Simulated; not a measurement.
A series of calculations on C₂H₇AlO₂

**1. Relaxation**

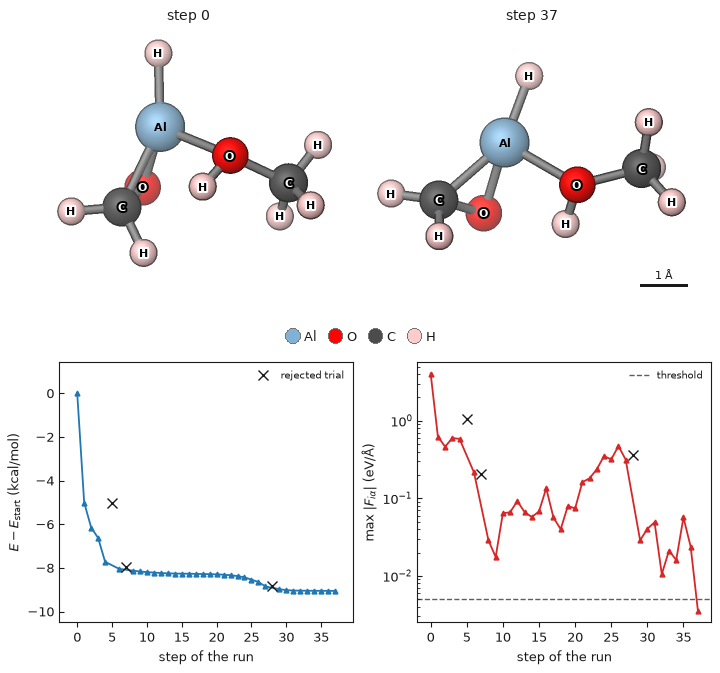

First and last geometry of a relaxation of C2H7AlO2 (started from a transition state, displaced along its imaginary mode), with the history of the run. The picture is a ball-and-stick view, seen at a tilt.

The calculation used an electronic-structure code, RKS PBE0-D4/def2-TZVP.

Input
```yaml
crystal:
  periodic: [false, false, false]
  atoms:
    - {symbol: Al, position_ang: [-0.809161, -0.259228, -1.179165]}
    - {symbol: O, position_ang: [0.803017, -0.598570, -0.180969]}
    - {symbol: C, position_ang: [0.961709, -1.085573, 1.161604]}
    - {symbol: O, position_ang: [-1.805603, 0.699983, -0.150857]}
    - {symbol: C, position_ang: [-0.702467, 1.569322, -0.628877]}
    - {symbol: H, position_ang: [0.842175, 0.316395, -0.183156]}
    - {symbol: H, position_ang: [-1.103650, -1.392752, -2.232312]}
    - {symbol: H, position_ang: [1.979244, -0.878894, 1.486391]}
    - {symbol: H, position_ang: [0.237776, -0.607127, 1.818431]}
    - {symbol: H, position_ang: [0.796089, -2.160382, 1.140093]}
    - {symbol: H, position_ang: [-1.016659, 2.374341, -1.293565]}
    - {symbol: H, position_ang: [-0.182470, 2.022485, 0.242380]}
basis:
  gaussian: {orbitals: def2-TZVP}
hamiltonian: {xc: pbe0, dispersion: d4}
relax: {f_tol: 0.005, max_steps: 200}
```

Launched with:
```bash
dft run in.yaml --threads 8 --pin off --events-out ev --progress --plain --max-ram 19148MiB
```

Read the history and describe the run.

Answer. It converged. H12 moves most after the best rigid fit: 1.26 Å. By element the largest moves are H 1.26 Å, O 0.69 Å, C 0.59 Å, Al 0.35 Å. Some distances before and after: O2–H6 0.916 → 0.980 Å, Al1–O4 1.723 → 1.755 Å, Al1–O2 1.926 → 1.952 Å, Al1–C5 1.913 → 1.890 Å. Among the angles between lasting bonds that change: O2–Al1–O4 105.8° → 88.8°, O2–Al1–C5 88.4° → 103.2°, Al1–O2–H6 81.9° → 90.8°. Among other motions, torsion angles change about Al1–O2 by about 70°. Over 34 accepted moves (37 points after the start) the energy falls by 9.05 kcal/mol. The largest force component goes from 4.1 to 0.0036 eV/Å. The line search rejected the trial steps at points 5, 7, 28 of the run, counted from 0.

**2. Relaxation**

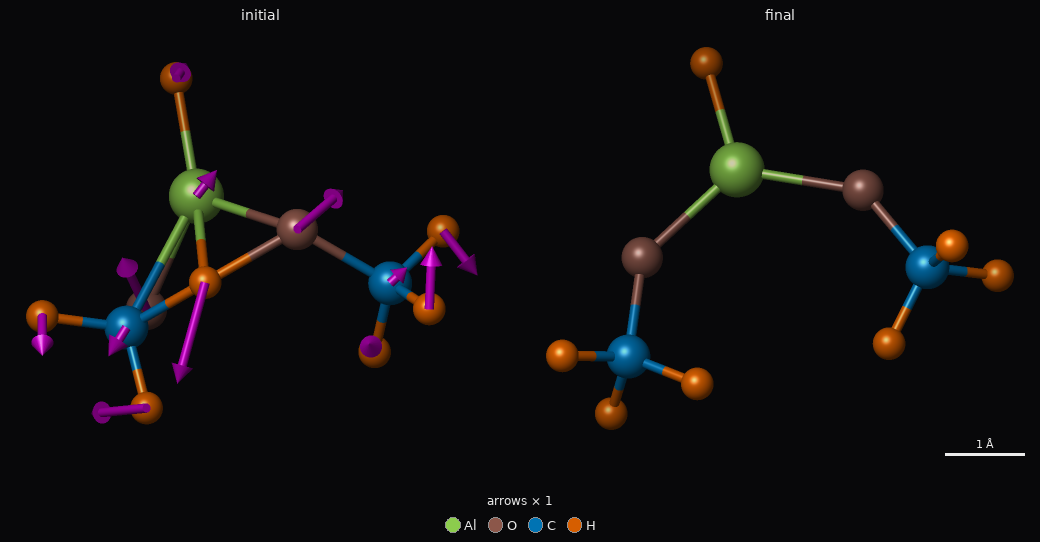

The structure of C$_{2}$H$_{7}$AlO$_{2}$ (started from a transition state, displaced along its imaginary mode) before (left) and after (right) a relaxation, at one scale. The purple arrows give the displacements, at their true length.

The picture is a ball-and-stick view, seen at a tilt.

Method: RKS PBE0-D4/def2-TZVP.

The input:
```yaml
crystal:
  periodic: [false, false, false]
  atoms:
    - {symbol: Al, position_ang: [-0.782385, -0.451080, -1.046696]}
    - {symbol: O, position_ang: [0.816229, -0.624568, -0.197052]}
    - {symbol: C, position_ang: [0.961507, -1.092559, 1.128787]}
    - {symbol: O, position_ang: [-1.731650, 0.698033, -0.197272]}
    - {symbol: C, position_ang: [-0.551482, 1.519721, -0.496549]}
    - {symbol: H, position_ang: [0.430756, 0.667249, -0.443224]}
    - {symbol: H, position_ang: [-1.109516, -1.380773, -2.269443]}
    - {symbol: H, position_ang: [1.977823, -0.897425, 1.482236]}
    - {symbol: H, position_ang: [0.252943, -0.604368, 1.810977]}
    - {symbol: H, position_ang: [0.787352, -2.173459, 1.162800]}
    - {symbol: H, position_ang: [-0.798301, 2.223414, -1.312847]}
    - {symbol: H, position_ang: [-0.253276, 2.115816, 0.378283]}
basis:
  gaussian: {orbitals: def2-TZVP}
hamiltonian: {xc: pbe0, dispersion: d4}
relax: {f_tol: 0.005, max_steps: 200}
```

Launched with:
```bash
dft run in.yaml --threads 8 --pin off --events-out ev --progress --plain --max-ram 19148MiB
```

### Describe what moved and what it gained.

Over 23 accepted moves (24 points after the start) the energy falls by 54.4 kcal/mol. The largest force component goes from 2.6 to 0.0014 eV/Å. The line search rejected the trial step at point 19 of the run, counted from 0. The forces were under the threshold at step 14 (counted from 0), but the run went on from there. The largest move after the best rigid fit is that of H6, 1.35 Å. Largest moves by element: H 1.35 Å, O 1.17 Å, C 0.44 Å, Al 0.43 Å. Some distances before and after: O2–H6 1.370 → 3.414 Å, Al1–H6 1.757 → 3.113 Å, Al1–C5 2.059 → 2.890 Å, C5–H6 1.302 → 1.097 Å. Bonds break, among them: Al1–H6 (1.76 → 3.11 Å). Bond angles that change, for instance: Al1–O4–C5 80.2° → 140.1°, H6–C5–H11 128.0° → 107.8°, Al1–O2–C3 124.1° → 140.2°. Among other motions, torsion angles change about Al1–O2 by about 65°, O2–C3 by about 60°, Al1–O4 by about 55°.

**3. Reaction**

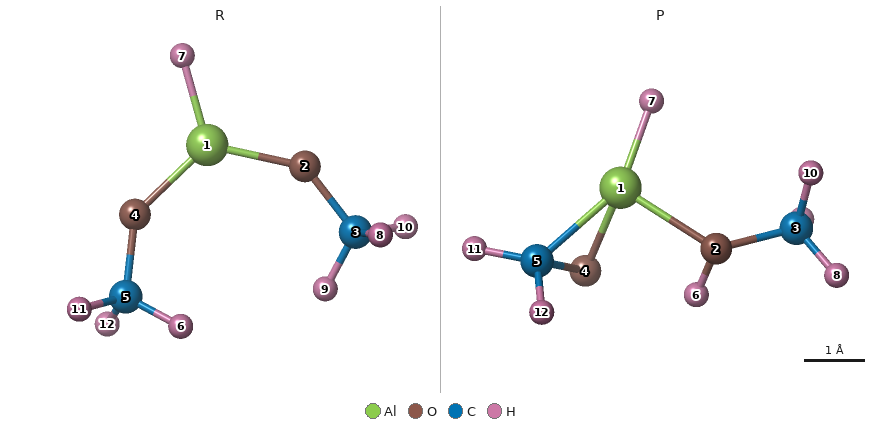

Reactant (R) and product (P) of one elementary step of C$_{2}$H$_{7}$AlO$_{2}$. Style: ball-and-stick. Shown face on.

Stationary points at PBE0-D4/def2-TZVP, single-point energies with B2PLYP, CCSD(T)/CBS, wB97M-V, wB97X-V (def2-TZVPP where no basis is named). The energies are electronic, without zero-point or thermal terms, and both ends are the minima reached downhill from the saddle, with any fragments still in contact. CCSD(T)/CBS stands for a frozen-core estimate: MP2 correlation extrapolated from def2-TZVPP and def2-QZVPP, CCSD(T) minus MP2 from the smaller set.

R:
```xyz
12

Al   -0.6748   -0.8528   -1.1380
O     0.3218   -1.6403   -0.0391
C     1.0841   -1.3731    1.0964
O    -0.9909    0.7961   -1.0877
C    -0.6440    1.9292   -0.3545
H     0.1950    1.7510    0.3294
H    -1.3457   -1.7009   -2.2688
H     2.1530   -1.4092    0.8587
H     0.8681   -0.3886    1.5294
H     0.8873   -2.1278    1.8650
H    -0.3579    2.7406   -1.0319
H    -1.4959    2.2757    0.2409
```

P:
```xyz
12

Al   -0.6511   -0.0174   -0.9802
O     0.7378   -0.2389    0.3734
C     1.0240   -1.4419    1.0942
O    -1.3959    1.2018    0.0382
C    -0.7953    1.8595   -1.1460
H     0.3138    0.4397    0.9390
H    -0.9892   -1.4817   -1.4640
H     1.8048   -1.2446    1.8286
H     0.1282   -1.8255    1.5862
H     1.3798   -2.1704    0.3693
H    -1.5490    2.3523   -1.7630
H    -0.0077    2.5670   -0.8756
```

**Predict the saddle point between them and the barrier.**

From R over the saddle to P, bonds form: Al1–C5 (2.89 → 1.98 → 1.89 Å), O2–H6 (3.41 → 1.12 → 0.98 Å). A bond breaks: C5–H6 (1.10 → 1.66 → 2.76 Å). Bonds that stay but change much: Al1–O2 (1.68 → 1.87 → 1.95 Å). The saddle has one imaginary mode, 947i cm⁻¹. With B2PLYP the barrier is 70.7 kcal/mol from R and 10.3 kcal/mol from P, and P lies 60.4 kcal/mol above R.

```
      level  barrier from R (kcal/mol)  barrier from P (kcal/mol)  P less R (kcal/mol)
     B2PLYP                       70.7                       10.3                 60.4
CCSD(T)/CBS                       68.9                       10.9                 58.0
    wB97M-V                       67.9                       10.3                 57.7
    wB97X-V                       69.1                       10.3                 58.8
```

Against CCSD(T)/CBS, wB97X-V comes closest on the barrier from R (+0.2 kcal/mol) and B2PLYP misses most (+1.7 kcal/mol).

Saddle geometry:

```xyz
12

Al   -0.7958   -0.3552   -1.1129
O     0.8096   -0.6116   -0.1890
C     0.9616   -1.0891    1.1452
O    -1.7686    0.6990   -0.1741
C    -0.6270    1.5445   -0.5627
H     0.6365    0.4918   -0.3132
H    -1.1066   -1.3868   -2.2509
H     1.9785   -0.8882    1.4843
H     0.2454   -0.6057    1.8147
H     0.7917   -2.1669    1.1514
H    -0.9075    2.2989   -1.3032
H    -0.2179    2.0692    0.3103
```

The saddle point in the same view, with dashed sticks for the bonds that form or break:

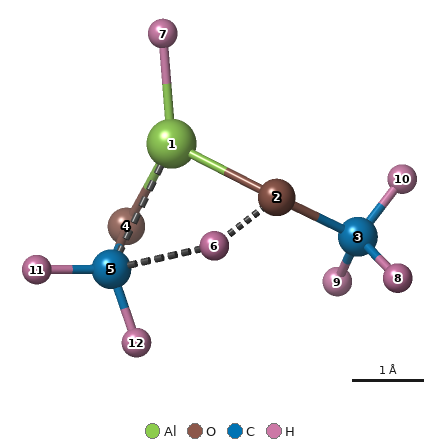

Run times: 14 of the runs behind this (inputs of 12 atoms) took 2.6 to 77 s of wall time each (median 3.8 s), on 8 threads of Arm Neoverse V2. Of these: wB97X-V/def2-TZVPP (3 runs), 3.1 to 3.5 s each; wB97M-V/def2-TZVPP (3 runs), 3.7 to 4 s each; PBE0-D4/def2-TZVP (2 runs), 36 to 54 s each; PBE0-D4/def2-TZVP vibrational analysis (3 runs), 73 to 77 s each. Each time covers all that its run computed. The hosts were shared, and the program was a development build.
